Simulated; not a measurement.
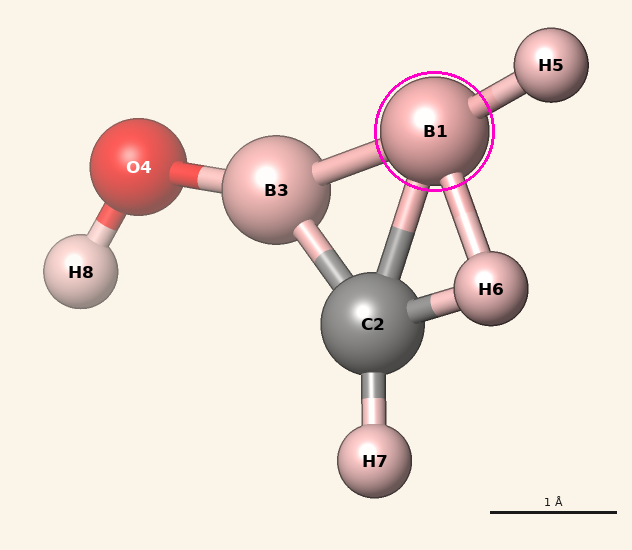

Orthographic view. Distant atoms are faded towards the background colour. Computed geometry: PBE-D4/def2-SVP optimisation. No frequency run is at hand to confirm it as a minimum.

Which atoms are bonded to the circled atom?

Answer. The circled atom is B1; it is bonded to C2, B3, H5, H6.

Which two atoms are farthest apart in space?

Answer. H5 and H8, 4.73 Å.

What is the shortest path along bonds from the circled atom to H8?

Answer. B1–B3–O4–H8, 3 bonds; through space the two are 3.53 Å apart.

Run time: the calculation behind this (8 atoms in its input) needed 9.5 s (wall time) on 2 threads of Intel Xeon Platinum 8259CL. The host was shared, so the time is rough. The program was a development build.
